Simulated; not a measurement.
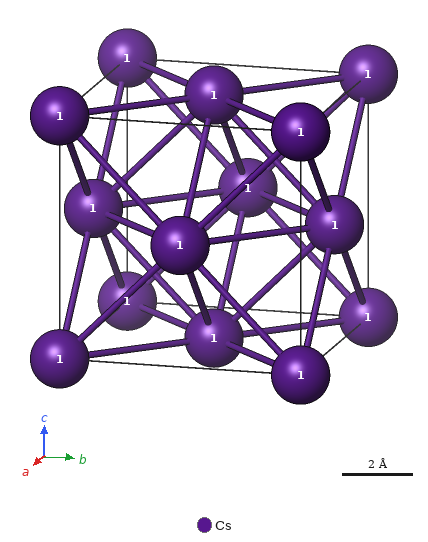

Figure 1. The structure as given in the input (ball-and-stick view of the cell 4 times as large as that of the calculation, set on its symmetry axes, seen slightly off an axis; atoms are numbered from 1 in the order of the input). An atom can appear more than once, as a periodic image. Near neighbours in the periodic cell (some may lie outside the picture): Cs has 12 Cs at 5.10 Å.

## Single-point calculation, with input and output: Cs

System: Cs (Fm-3m, 1 atom in the cell).
Method: DFT, LDA, PAW with the program's default frozen-core files, scalar-relativistic, no spin polarisation.

Its volume is 0.98 times that of the source entry. It belongs to a series of runs on one base structure; here: volume scaled by 0.977, to set the pressure. Figures and captions count atoms from 1; the log counts them from 0 in places.

Input file
```yaml
crystal:
  lattice:
    - [0.0, 3.6056363098, 3.6056363098]
    - [3.6056363098, 0.0, 3.6056363098]
    - [3.6056363098, 3.6056363098, 0.0]
  atoms:
    - { symbol: Cs, position: [0.0, 0.0, 0.0] }
kpoints:
  mp_grid: { grid: [9, 9, 9] }
scf:
  occupations: { method: fermi_dirac, width: 0.1 }
hamiltonian:
  xc: lda
  pseudopotentials: { kind: paw }
output:
  forces: true
  stress: true
  eigenvalues: true
```

Run on 1 thread of Arm Neoverse V2, 112 GiB of memory available, shared host.

Launch command:
```bash
dft run input.yaml --threads 1 --pin off --max-ram 3584MiB --backend cpu --events-out ev --progress --plain --runs-dir out
```

The program's output
```
Engine: dft, aarch64-unknown-linux-gnu
Pseudopotentials: kind: paw
Pseudopotential: Cs, paw, valence charge 9, recommended cutoff 420 eV (normal), Cs.paw
Functional definition: SPW92
  exchange = slater_x
  correlation = pw_c
Crystal: 1 atoms, lattice volume = 93.751 Å³
Basis set: ecut = 420 eV, 1837 PW (Γ)
Bands: 9, of which v1, the nominal top of the filled ones, is band 5 counted from 1 (4 counted from 0)
Symmetry: 48 space group operations
Space group: Fm-3m (ITA 225), of the structure as read, at distance tolerance 4.5e-5 Å
k-points: 35 of 729
Non-local potential: Cs, projectors of the file, l = 0: 3, l = 1: 2, l = 2: 2, l = 3: 2
PAW form: soft (Blöchl's): semilocal exchange-correlation on the pseudo side does not see the compensation charge
PAW frozen core: Cs, regenerated for the run's functional, and the local potential with it (the file was generated under x = pbe(κ = 0.804, μ = 0.2195149727645171), c = pbe(β = 0.06672455060314922))
PAW one-centre angular grid: Cs, 194 points (default); XC on 64 Gauss nodes
Initial density: superposition of atomic densities (neutral atoms: chi_scale 0, normalization atom), corrected by the library's trained network
Initial wavefunctions: pseudopotential atomic-orbital guess
Functional: x = slater, c = lda
SCF iter   1: F=—  HF=-5504.888630 eV  |F-HF|=—  |Δ(HF+E_count)|=         —  Δρ=2.19e-3  dr2=2.91e-3  ethr=1.77e-3  ⟨swp⟩=5.9  Hψ=2571  notcnv=0
preconditioner: auto → Kerker (q_TF=auto, 1.846 Å⁻¹)  [metal: Δε(μ)=0.087 eV  Ē_g=2.871 eV  σ=0.100 eV  W_gap=0.21  n_scr=14 (ndim 8)  ℏωp=3.8 eV  f_vac=0.000  D(μ)=1.16/eV (n_scr^D=0)]
SCF iter   2: F=—  HF=-5504.887771 eV  |F-HF|=—  |Δ(HF+E_count)|=   8.58e-4  Δρ=1.17e-3  dr2=8.74e-4  ethr=3.23e-5  ⟨swp⟩=2.8  Hψ=752  notcnv=0
SCF iter   3: F=—  HF=-5504.887698 eV  |F-HF|=—  |Δ(HF+E_count)|=   7.38e-5  Δρ=1.81e-4  dr2=5.68e-5  ethr=9.71e-6  ⟨swp⟩=2.2  Hψ=455  notcnv=0
SCF iter   4: F=—  HF=-5504.887722 eV  |F-HF|=—  |Δ(HF+E_count)|=   2.43e-5  Δρ=6.78e-5  dr2=1.04e-5  ethr=6.31e-7  ⟨swp⟩=1.6  Hψ=335  notcnv=0
SCF iter   5: F=—  HF=-5504.887725 eV  |F-HF|=—  |Δ(HF+E_count)|=   2.97e-6  Δρ=2.73e-5  dr2=1.57e-6  ethr=1.15e-7  ⟨swp⟩=1.6  Hψ=335  notcnv=0
SCF iter   6: F=-5504.887725 eV  HF=-5504.887725 eV  |F-HF|=2.03e-8  |Δ(HF+E_count)|=   2.69e-7  Δρ=4.18e-6  dr2=2.28e-8  ethr=1.11e-9  ⟨swp⟩=3.5  Hψ=1354  notcnv=0
SCF 1 converged in 6 iterations: F = -5504.887725 eV  dr2 = 2.28e-8
  greatest PAW one-centre occupation: 0.934 electrons in one spin orbital (limit 2), on the Cs atom at site 0 (counted from 0), in its partial waves of l = 0
SCF converged after 6 iterations
Free energy (F): -5504.887725 eV
Harris-Foulkes:  -5504.887725 eV  (|F-HF|=2.03e-8)
Internal energy: -5504.848693 eV  (E = F + TS)
E sigma→0 (E₀):  -5504.868209 eV
Entropy (-TS):   -0.039032 eV (-39.032 meV/atom)
Fermi energy:    2.938975 eV
--- Per-component energies (eV) ---
  E_band       = -84.805338
  E_kinetic    = 141.344955
  E_local      = -357.223744  (includes V_loc(G=0)·N_el)
  E_nonlocal   = 32.788889
  E_hartree    = 123.260772
  E_xc         = -171.484029
  E_vxc        = -124.883580  (∫ρ·V_xc dr)
  E_paw        = -4903.021921  (= ΣΔE_a)
  E_vpaw       = -23.351501  (= ΣTr[D̂ρ^β])
  E_aug_tail   = -0.000001  (compensation charges beyond the density's cutoff)
  E_ewald      = -370.784170
  E_core_change = 0.270556  (= ΣΔE_core)
  E_smearing   = -0.039032  (= −TS)
  E_closure    = 0.000000  (closes the sum)
  Σ components = -5504.887725   (vs F -5504.887725, Δ=0.00e0)
--- Forces (eV/Å), atoms counted from 1 ---
  atom   1  Cs     0.00000000    -0.00000000    -0.00000000
  max |Σ_I F_I| component: 1.48e-31 eV/Å
--- Stress (GPa, compression-positive) ---
        0.061121       0.000000      -0.000000
        0.000000       0.061121      -0.000000
       -0.000000       0.000000       0.061121
  P = ⅓ Tr σ = 0.0611 GPa (0.611 kbar)
--- Band table (eV; the first three rows and the last of 35) ---
  k-point 0: bands = ["-20.8462", "-7.4659", "-7.4659", "-7.4659", "1.0431", "5.4545", "5.4545", "5.4545", "6.7614"]
  k-point 1: bands = ["-20.8444", "-7.4999", "-7.4701", "-7.4701", "1.2040", "5.1899", "5.5253", "5.5253", "6.6246"]
  k-point 2: bands = ["-20.8396", "-7.5837", "-7.4809", "-7.4809", "1.6457", "4.7129", "5.5838", "5.5838", "6.5778"]
  k-point 34: bands = ["-20.8253", "-7.6620", "-7.6272", "-7.5602", "3.6069", "4.1851", "4.2145", "5.4739", "7.5411"]
```

Summary

```json
{"quantity": "outcome", "value": "converged"}
{"quantity": "space group (tolerance 0.01 Å)", "value": "Fm-3m (225)"}
{"quantity": "electrons treated", "value": "9"}
{"quantity": "free energy", "value": "−5504.8877 eV"}
{"quantity": "Fermi energy", "value": "2.939 eV"}
{"quantity": "pressure", "value": "0.06 GPa"}
{"quantity": "largest force (length of the vector)", "value": "under 0.001 eV/Å"}
{"quantity": "wall time", "value": "1.7 s"}
{"quantity": "peak memory", "value": "0.31 GiB"}
```
